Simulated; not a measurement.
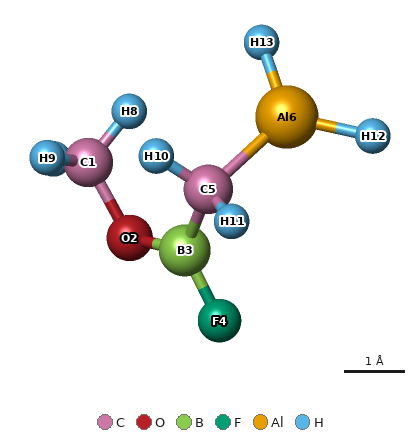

Figure 1. The starting structure (ball-and-stick view, seen at a tilt; atoms are numbered from 1 in the order of the input). Sticks mark near contacts.

# Molecular dynamics of C2H7AlBFO (part 1 of 5)

System: C2H7AlBFO, SMILES COB(F)[CH2][AlH2].
Method: RKS r2SCANh/STO-3G.

It belongs to a series of runs on one base structure; here: dynamics from the start. Figures and captions count atoms from 1; the log counts them from 0 in places.

Output
```
Engine: dft, aarch64-unknown-linux-gnu
Functional definition: r2SCANh
  parameter a = 0.1
  parameter k0 = 0.174
  parameter k1 = 0.065
  parameter a1 = 4.9479
  exchange = (1 - a)*r2scan_x(k0 = k0, k1 = k1, a1 = a1) + a*exact_x
  correlation = r2scan_c
these checks for a lower state are left out or cut short: stability, starts, cluster_reference, orbital_swaps, neighbouring_geometries, increment
601 factors; integrals over basis functions are off by at most 2.8e-5 eV
mean field evaluation 1: about -14041.6587 eV, gradient 2.4e1 eV
mean field evaluation 2: about -14042.0218 eV, gradient 2.3e1 eV
mean field evaluation 4: about -14043.4810 eV, gradient 1.0e0 eV
mean field evaluation 8: about -14043.3730 eV, gradient 5.2e-2 eV
mean field evaluation 16: about -14043.3730 eV, gradient 1.4e-6 eV
mean field -14043.37299765 eV, -516.0844387236 hartree, gradient 1.4e-6 eV, S^2 0.000000; 0 other end points of the search recorded, 0 dependent functions left out
the calculation of the forces begins
reference -14043.37300392 eV, -516.0844389540 hartree; 27, 27 occupied and 14, 14 virtual orbitals, 601 factors
md step     0: t =     0.00 fs  T =   500.0 K  F+E_penalty+E_count = -14043.37299765 eV  E_kin = 0.710930 eV  conserved = -14042.66206766 eV  (13 SCF iters)
these checks for a lower state are left out or cut short: stability, starts, cluster_reference, orbital_swaps, neighbouring_geometries, increment
601 factors; integrals over basis functions are off by at most 2.7e-5 eV
mean field -14043.29407575 eV, -516.0815383973 hartree, gradient 2.8e-6 eV, S^2 0.000000; 0 other end points of the search recorded, 0 dependent functions left out
the calculation of the forces begins
reference -14043.29408204 eV, -516.0815386284 hartree; 27, 27 occupied and 14, 14 virtual orbitals, 601 factors
md step     1: t =     1.00 fs  T =   448.2 K  F+E_penalty+E_count = -14043.29407575 eV  E_kin = 0.637287 eV  conserved = -14042.65679038 eV  (18 SCF iters)
[... from here on the SCF iterations and repeated set-up lines of each step are left out, up to the last step ...]
md step     2: t =     2.00 fs  T =   336.9 K  F+E_penalty+E_count = -14043.12792231 eV  E_kin = 0.479007 eV  conserved = -14042.64893054 eV  (18 SCF iters)
md step     3: t =     3.00 fs  T =   244.8 K  F+E_penalty+E_count = -14042.99355907 eV  E_kin = 0.348092 eV  conserved = -14042.64551893 eV  (18 SCF iters)
md step     4: t =     4.00 fs  T =   208.1 K  F+E_penalty+E_count = -14042.94418224 eV  E_kin = 0.295946 eV  conserved = -14042.64834796 eV  (18 SCF iters)
md step     5: t =     5.00 fs  T =   199.2 K  F+E_penalty+E_count = -14042.93712734 eV  E_kin = 0.283169 eV  conserved = -14042.65415900 eV  (19 SCF iters)
md step     6: t =     6.00 fs  T =   166.3 K  F+E_penalty+E_count = -14042.89059816 eV  E_kin = 0.236417 eV  conserved = -14042.65449147 eV  (19 SCF iters)
md step     7: t =     7.00 fs  T =   116.8 K  F+E_penalty+E_count = -14042.81102941 eV  E_kin = 0.166123 eV  conserved = -14042.64532832 eV  (19 SCF iters)
md step     8: t =     8.00 fs  T =   131.8 K  F+E_penalty+E_count = -14042.82935827 eV  E_kin = 0.187350 eV  conserved = -14042.64255728 eV  (19 SCF iters)
md step     9: t =     9.00 fs  T =   230.2 K  F+E_penalty+E_count = -14042.98010723 eV  E_kin = 0.327269 eV  conserved = -14042.65360875 eV  (19 SCF iters)
md step    10: t =    10.00 fs  T =   316.2 K  F+E_penalty+E_count = -14043.10871845 eV  E_kin = 0.449647 eV  conserved = -14042.66021841 eV  (19 SCF iters)
md step    11: t =    11.00 fs  T =   321.5 K  F+E_penalty+E_count = -14043.11154373 eV  E_kin = 0.457102 eV  conserved = -14042.65606272 eV  (19 SCF iters)
md step    12: t =    12.00 fs  T =   278.5 K  F+E_penalty+E_count = -14043.04293614 eV  E_kin = 0.395977 eV  conserved = -14042.64905671 eV  (19 SCF iters)
md step    13: t =    13.00 fs  T =   256.3 K  F+E_penalty+E_count = -14043.00812849 eV  E_kin = 0.364364 eV  conserved = -14042.64632048 eV  (18 SCF iters)
md step    14: t =    14.00 fs  T =   283.1 K  F+E_penalty+E_count = -14043.04947836 eV  E_kin = 0.402550 eV  conserved = -14042.64998517 eV  (18 SCF iters)
md step    15: t =    15.00 fs  T =   322.1 K  F+E_penalty+E_count = -14043.11103576 eV  E_kin = 0.457923 eV  conserved = -14042.65676915 eV  (18 SCF iters)
md step    16: t =    16.00 fs  T =   311.4 K  F+E_penalty+E_count = -14043.09584542 eV  E_kin = 0.442732 eV  conserved = -14042.65743078 eV  (19 SCF iters)
md step    17: t =    17.00 fs  T =   253.9 K  F+E_penalty+E_count = -14043.00389342 eV  E_kin = 0.361066 eV  conserved = -14042.64776610 eV  (19 SCF iters)
md step    18: t =    18.00 fs  T =   233.5 K  F+E_penalty+E_count = -14042.97108889 eV  E_kin = 0.332036 eV  conserved = -14042.64456165 eV  (19 SCF iters)
md step    19: t =    19.00 fs  T =   275.5 K  F+E_penalty+E_count = -14043.03992113 eV  E_kin = 0.391670 eV  conserved = -14042.65439553 eV  (18 SCF iters)
md step    20: t =    20.00 fs  T =   297.4 K  F+E_penalty+E_count = -14043.07511091 eV  E_kin = 0.422807 eV  conserved = -14042.65920090 eV  (19 SCF iters)
md step    21: t =    21.00 fs  T =   248.0 K  F+E_penalty+E_count = -14042.99902367 eV  E_kin = 0.352635 eV  conserved = -14042.65403568 eV  (19 SCF iters)
md step    22: t =    22.00 fs  T =   170.0 K  F+E_penalty+E_count = -14042.88034855 eV  E_kin = 0.241741 eV  conserved = -14042.64685884 eV  (19 SCF iters)
md step    23: t =    23.00 fs  T =   133.9 K  F+E_penalty+E_count = -14042.82597516 eV  E_kin = 0.190409 eV  conserved = -14042.64428728 eV  (19 SCF iters)
md step    24: t =    24.00 fs  T =   166.0 K  F+E_penalty+E_count = -14042.87503011 eV  E_kin = 0.236005 eV  conserved = -14042.64824169 eV  (19 SCF iters)
md step    25: t =    25.00 fs  T =   226.7 K  F+E_penalty+E_count = -14042.96772350 eV  E_kin = 0.322406 eV  conserved = -14042.65522303 eV  (19 SCF iters)
md step    26: t =    26.00 fs  T =   253.2 K  F+E_penalty+E_count = -14043.00534332 eV  E_kin = 0.359961 eV  conserved = -14042.65616745 eV  (19 SCF iters)
md step    27: t =    27.00 fs  T =   243.6 K  F+E_penalty+E_count = -14042.98286861 eV  E_kin = 0.346345 eV  conserved = -14042.64825593 eV  (19 SCF iters)
md step    28: t =    28.00 fs  T =   265.9 K  F+E_penalty+E_count = -14043.01168616 eV  E_kin = 0.378003 eV  conserved = -14042.64642638 eV  (18 SCF iters)
md step    29: t =    29.00 fs  T =   336.0 K  F+E_penalty+E_count = -14043.11840798 eV  E_kin = 0.477738 eV  conserved = -14042.65464983 eV  (18 SCF iters)
md step    30: t =    30.00 fs  T =   382.3 K  F+E_penalty+E_count = -14043.18776307 eV  E_kin = 0.543567 eV  conserved = -14042.65968887 eV  (18 SCF iters)
md step    31: t =    31.00 fs  T =   353.4 K  F+E_penalty+E_count = -14043.14142214 eV  E_kin = 0.502416 eV  conserved = -14042.65607798 eV  (18 SCF iters)
md step    32: t =    32.00 fs  T =   278.5 K  F+E_penalty+E_count = -14043.02675364 eV  E_kin = 0.395945 eV  conserved = -14042.64926629 eV  (18 SCF iters)
md step    33: t =    33.00 fs  T =   222.9 K  F+E_penalty+E_count = -14042.94344968 eV  E_kin = 0.316904 eV  conserved = -14042.64613683 eV  (18 SCF iters)
md step    34: t =    34.00 fs  T =   217.9 K  F+E_penalty+E_count = -14042.93833607 eV  E_kin = 0.309804 eV  conserved = -14042.64915685 eV  (19 SCF iters)
md step    35: t =    35.00 fs  T =   234.3 K  F+E_penalty+E_count = -14042.96640513 eV  E_kin = 0.333110 eV  conserved = -14042.65502013 eV  (19 SCF iters)
md step    36: t =    36.00 fs  T =   220.4 K  F+E_penalty+E_count = -14042.94605558 eV  E_kin = 0.313397 eV  conserved = -14042.65552589 eV  (19 SCF iters)
md step    37: t =    37.00 fs  T =   180.0 K  F+E_penalty+E_count = -14042.87986363 eV  E_kin = 0.255974 eV  conserved = -14042.64779732 eV  (19 SCF iters)
md step    38: t =    38.00 fs  T =   183.5 K  F+E_penalty+E_count = -14042.88060751 eV  E_kin = 0.260855 eV  conserved = -14042.64464099 eV  (19 SCF iters)
md step    39: t =    39.00 fs  T =   257.7 K  F+E_penalty+E_count = -14042.99262515 eV  E_kin = 0.366346 eV  conserved = -14042.65239971 eV  (18 SCF iters)
md step    40: t =    40.00 fs  T =   332.3 K  F+E_penalty+E_count = -14043.10413823 eV  E_kin = 0.472515 eV  conserved = -14042.65943589 eV  (18 SCF iters)
md step    41: t =    41.00 fs  T =   337.4 K  F+E_penalty+E_count = -14043.10694592 eV  E_kin = 0.479754 eV  conserved = -14042.65696313 eV  (18 SCF iters)
md step    42: t =    42.00 fs  T =   288.8 K  F+E_penalty+E_count = -14043.02862576 eV  E_kin = 0.410672 eV  conserved = -14042.64958955 eV  (18 SCF iters)
md step    43: t =    43.00 fs  T =   254.8 K  F+E_penalty+E_count = -14042.97462647 eV  E_kin = 0.362240 eV  conserved = -14042.64567780 eV  (18 SCF iters)
md step    44: t =    44.00 fs  T =   273.4 K  F+E_penalty+E_count = -14043.00249771 eV  E_kin = 0.388730 eV  conserved = -14042.64870800 eV  (18 SCF iters)
md step    45: t =    45.00 fs  T =   313.9 K  F+E_penalty+E_count = -14043.06528197 eV  E_kin = 0.446320 eV  conserved = -14042.65577646 eV  (18 SCF iters)
md step    46: t =    46.00 fs  T =   309.5 K  F+E_penalty+E_count = -14043.05970462 eV  E_kin = 0.440090 eV  conserved = -14042.65845747 eV  (19 SCF iters)
md step    47: t =    47.00 fs  T =   242.3 K  F+E_penalty+E_count = -14042.95498398 eV  E_kin = 0.344537 eV  conserved = -14042.65111885 eV  (19 SCF iters)
md step    48: t =    48.00 fs  T =   184.5 K  F+E_penalty+E_count = -14042.86350331 eV  E_kin = 0.262339 eV  conserved = -14042.64328521 eV  (18 SCF iters)
md step    49: t =    49.00 fs  T =   206.4 K  F+E_penalty+E_count = -14042.89776613 eV  E_kin = 0.293537 eV  conserved = -14042.64771506 eV  (19 SCF iters)
md step    50: t =    50.00 fs  T =   267.9 K  F+E_penalty+E_count = -14042.99322462 eV  E_kin = 0.380934 eV  conserved = -14042.65747582 eV  (19 SCF iters)
md step    51: t =    51.00 fs  T =   279.5 K  F+E_penalty+E_count = -14043.00704562 eV  E_kin = 0.397361 eV  conserved = -14042.65687001 eV  (19 SCF iters)
md step    52: t =    52.00 fs  T =   236.7 K  F+E_penalty+E_count = -14042.93617714 eV  E_kin = 0.336578 eV  conserved = -14042.64870661 eV  (19 SCF iters)
md step    53: t =    53.00 fs  T =   212.5 K  F+E_penalty+E_count = -14042.89482277 eV  E_kin = 0.302092 eV  conserved = -14042.64354713 eV  (19 SCF iters)
md step    54: t =    54.00 fs  T =   258.0 K  F+E_penalty+E_count = -14042.96028217 eV  E_kin = 0.366820 eV  conserved = -14042.64610910 eV  (18 SCF iters)
md step    55: t =    55.00 fs  T =   347.3 K  F+E_penalty+E_count = -14043.09324268 eV  E_kin = 0.493837 eV  conserved = -14042.65445178 eV  (18 SCF iters)
md step    56: t =    56.00 fs  T =   398.8 K  F+E_penalty+E_count = -14043.16942293 eV  E_kin = 0.567032 eV  conserved = -14042.66043012 eV  (19 SCF iters)
md step    57: t =    57.00 fs  T =   362.6 K  F+E_penalty+E_count = -14043.10929152 eV  E_kin = 0.515578 eV  conserved = -14042.65483475 eV  (18 SCF iters)
md step    58: t =    58.00 fs  T =   298.3 K  F+E_penalty+E_count = -14043.00405751 eV  E_kin = 0.424117 eV  conserved = -14042.64376583 eV  (18 SCF iters)
md step    59: t =    59.00 fs  T =   302.7 K  F+E_penalty+E_count = -14043.01088234 eV  E_kin = 0.430415 eV  conserved = -14042.64678648 eV  (18 SCF iters)
md step    60: t =    60.00 fs  T =   350.5 K  F+E_penalty+E_count = -14043.08783867 eV  E_kin = 0.498344 eV  conserved = -14042.65856091 eV  (18 SCF iters)
md step    61: t =    61.00 fs  T =   338.0 K  F+E_penalty+E_count = -14043.06673015 eV  E_kin = 0.480626 eV  conserved = -14042.65809836 eV  (18 SCF iters)
md step    62: t =    62.00 fs  T =   255.9 K  F+E_penalty+E_count = -14042.93814491 eV  E_kin = 0.363877 eV  conserved = -14042.64881641 eV  (18 SCF iters)
md step    63: t =    63.00 fs  T =   185.8 K  F+E_penalty+E_count = -14042.83042417 eV  E_kin = 0.264180 eV  conserved = -14042.64272136 eV  (19 SCF iters)
md step    64: t =    64.00 fs  T =   189.7 K  F+E_penalty+E_count = -14042.83584565 eV  E_kin = 0.269712 eV  conserved = -14042.64428414 eV  (19 SCF iters)
md step    65: t =    65.00 fs  T =   252.8 K  F+E_penalty+E_count = -14042.93119389 eV  E_kin = 0.359513 eV  conserved = -14042.65184126 eV  (19 SCF iters)
md step    66: t =    66.00 fs  T =   300.2 K  F+E_penalty+E_count = -14043.00291431 eV  E_kin = 0.426860 eV  conserved = -14042.65876290 eV  (19 SCF iters)
md step    67: t =    67.00 fs  T =   272.3 K  F+E_penalty+E_count = -14042.95663986 eV  E_kin = 0.387116 eV  conserved = -14042.65490047 eV  (19 SCF iters)
md step    68: t =    68.00 fs  T =   215.9 K  F+E_penalty+E_count = -14042.86131774 eV  E_kin = 0.306932 eV  conserved = -14042.64206697 eV  (19 SCF iters)
md step    69: t =    69.00 fs  T =   240.9 K  F+E_penalty+E_count = -14042.89628089 eV  E_kin = 0.342459 eV  conserved = -14042.64369166 eV  (19 SCF iters)
md step    70: t =    70.00 fs  T =   331.7 K  F+E_penalty+E_count = -14043.03694681 eV  E_kin = 0.471595 eV  conserved = -14042.65800141 eV  (19 SCF iters)
md step    71: t =    71.00 fs  T =   364.6 K  F+E_penalty+E_count = -14043.08168128 eV  E_kin = 0.518456 eV  conserved = -14042.65928301 eV  (19 SCF iters)
md step    72: t =    72.00 fs  T =   311.3 K  F+E_penalty+E_count = -14042.99315388 eV  E_kin = 0.442605 eV  conserved = -14042.64993436 eV  (19 SCF iters)
md step    73: t =    73.00 fs  T =   251.6 K  F+E_penalty+E_count = -14042.89858871 eV  E_kin = 0.357714 eV  conserved = -14042.64305377 eV  (19 SCF iters)
md step    74: t =    74.00 fs  T =   254.3 K  F+E_penalty+E_count = -14042.90098915 eV  E_kin = 0.361624 eV  conserved = -14042.64408306 eV  (18 SCF iters)
md step    75: t =    75.00 fs  T =   309.1 K  F+E_penalty+E_count = -14042.98385475 eV  E_kin = 0.439534 eV  conserved = -14042.65189452 eV  (18 SCF iters)
md step    76: t =    76.00 fs  T =   337.9 K  F+E_penalty+E_count = -14043.02891883 eV  E_kin = 0.480392 eV  conserved = -14042.65940199 eV  (18 SCF iters)
md step    77: t =    77.00 fs  T =   276.5 K  F+E_penalty+E_count = -14042.93417868 eV  E_kin = 0.393167 eV  conserved = -14042.65504044 eV  (18 SCF iters)
md step    78: t =    78.00 fs  T =   180.1 K  F+E_penalty+E_count = -14042.77962868 eV  E_kin = 0.256061 eV  conserved = -14042.63995881 eV  (18 SCF iters)
md step    79: t =    79.00 fs  T =   178.9 K  F+E_penalty+E_count = -14042.77734673 eV  E_kin = 0.254368 eV  conserved = -14042.64124940 eV  (19 SCF iters)
md step    80: t =    80.00 fs  T =   261.9 K  F+E_penalty+E_count = -14042.90879231 eV  E_kin = 0.372372 eV  conserved = -14042.65702621 eV  (19 SCF iters)
md step    81: t =    81.00 fs  T =   294.1 K  F+E_penalty+E_count = -14042.95261587 eV  E_kin = 0.418147 eV  conserved = -14042.65804127 eV  (19 SCF iters)
md step    82: t =    82.00 fs  T =   246.8 K  F+E_penalty+E_count = -14042.87229110 eV  E_kin = 0.350962 eV  conserved = -14042.64780357 eV  (19 SCF iters)
md step    83: t =    83.00 fs  T =   207.6 K  F+E_penalty+E_count = -14042.80715701 eV  E_kin = 0.295156 eV  conserved = -14042.64092976 eV  (19 SCF iters)
md step    84: t =    84.00 fs  T =   245.8 K  F+E_penalty+E_count = -14042.86097298 eV  E_kin = 0.349459 eV  conserved = -14042.64291037 eV  (19 SCF iters)
md step    85: t =    85.00 fs  T =   342.6 K  F+E_penalty+E_count = -14043.00427844 eV  E_kin = 0.487166 eV  conserved = -14042.65172866 eV  (19 SCF iters)
md step    86: t =    86.00 fs  T =   410.1 K  F+E_penalty+E_count = -14043.10421100 eV  E_kin = 0.583138 eV  conserved = -14042.65981111 eV  (19 SCF iters)
md step    87: t =    87.00 fs  T =   376.0 K  F+E_penalty+E_count = -14043.04811544 eV  E_kin = 0.534558 eV  conserved = -14042.65658769 eV  (19 SCF iters)
md step    88: t =    88.00 fs  T =   284.0 K  F+E_penalty+E_count = -14042.89911846 eV  E_kin = 0.403805 eV  conserved = -14042.64194090 eV  (19 SCF iters)
md step    89: t =    89.00 fs  T =   262.6 K  F+E_penalty+E_count = -14042.86498999 eV  E_kin = 0.373344 eV  conserved = -14042.64125550 eV  (18 SCF iters)
md step    90: t =    90.00 fs  T =   317.5 K  F+E_penalty+E_count = -14042.95434070 eV  E_kin = 0.451410 eV  conserved = -14042.65571192 eV  (18 SCF iters)
md step    91: t =    91.00 fs  T =   326.7 K  F+E_penalty+E_count = -14042.96546962 eV  E_kin = 0.464551 eV  conserved = -14042.65722068 eV  (19 SCF iters)
md step    92: t =    92.00 fs  T =   258.2 K  F+E_penalty+E_count = -14042.85539963 eV  E_kin = 0.367193 eV  conserved = -14042.64770211 eV  (19 SCF iters)
md step    93: t =    93.00 fs  T =   192.5 K  F+E_penalty+E_count = -14042.75233313 eV  E_kin = 0.273651 eV  conserved = -14042.64064177 eV  (19 SCF iters)
md step    94: t =    94.00 fs  T =   200.6 K  F+E_penalty+E_count = -14042.76255195 eV  E_kin = 0.285210 eV  conserved = -14042.64145763 eV  (19 SCF iters)
md step    95: t =    95.00 fs  T =   276.5 K  F+E_penalty+E_count = -14042.87508377 eV  E_kin = 0.393124 eV  conserved = -14042.64869871 eV  (19 SCF iters)
md step    96: t =    96.00 fs  T =   347.5 K  F+E_penalty+E_count = -14042.98069754 eV  E_kin = 0.494157 eV  conserved = -14042.65670590 eV  (19 SCF iters)
md step    97: t =    97.00 fs  T =   340.5 K  F+E_penalty+E_count = -14042.96627535 eV  E_kin = 0.484170 eV  conserved = -14042.65603210 eV  (19 SCF iters)
md step    98: t =    98.00 fs  T =   277.3 K  F+E_penalty+E_count = -14042.85959398 eV  E_kin = 0.394351 eV  conserved = -14042.64253091 eV  (19 SCF iters)
md step    99: t =    99.00 fs  T =   274.1 K  F+E_penalty+E_count = -14042.85025399 eV  E_kin = 0.389671 eV  conserved = -14042.64085922 eV  (19 SCF iters)
md step   100: t =   100.00 fs  T =   342.2 K  F+E_penalty+E_count = -14042.95801932 eV  E_kin = 0.486620 eV  conserved = -14042.65500287 eV  (19 SCF iters)
md step   101: t =   101.00 fs  T =   364.7 K  F+E_penalty+E_count = -14042.98747644 eV  E_kin = 0.518541 eV  conserved = -14042.65633058 eV  (19 SCF iters)
md step   102: t =   102.00 fs  T =   310.7 K  F+E_penalty+E_count = -14042.89780949 eV  E_kin = 0.441775 eV  conserved = -14042.64702280 eV  (19 SCF iters)
md step   103: t =   103.00 fs  T =   257.6 K  F+E_penalty+E_count = -14042.81303436 eV  E_kin = 0.366240 eV  conserved = -14042.64078667 eV  (18 SCF iters)
md step   104: t =   104.00 fs  T =   268.4 K  F+E_penalty+E_count = -14042.82692916 eV  E_kin = 0.381563 eV  conserved = -14042.64212475 eV  (19 SCF iters)
md step   105: t =   105.00 fs  T =   332.0 K  F+E_penalty+E_count = -14042.92098821 eV  E_kin = 0.472122 eV  conserved = -14042.64876427 eV  (19 SCF iters)
md step   106: t =   106.00 fs  T =   381.1 K  F+E_penalty+E_count = -14042.99420378 eV  E_kin = 0.541867 eV  conserved = -14042.65593165 eV  (19 SCF iters)
md step   107: t =   107.00 fs  T =   350.2 K  F+E_penalty+E_count = -14042.94549284 eV  E_kin = 0.497947 eV  conserved = -14042.65488999 eV  (19 SCF iters)
md step   108: t =   108.00 fs  T =   264.9 K  F+E_penalty+E_count = -14042.80755870 eV  E_kin = 0.376580 eV  conserved = -14042.64144326 eV  (19 SCF iters)
```

Run time: the r2SCANh/STO-3G dynamics run behind this (13 atoms in its input) took 8.3 min of wall time on one thread of Arm Neoverse V2, with a peak memory of 0.1 GiB. The command was `dft run input.yaml --threads 1 --pin off --max-ram 2048MiB --backend cpu --events-out ev --progress --plain --runs-dir out`. The host was shared with other jobs. The program was a development build.
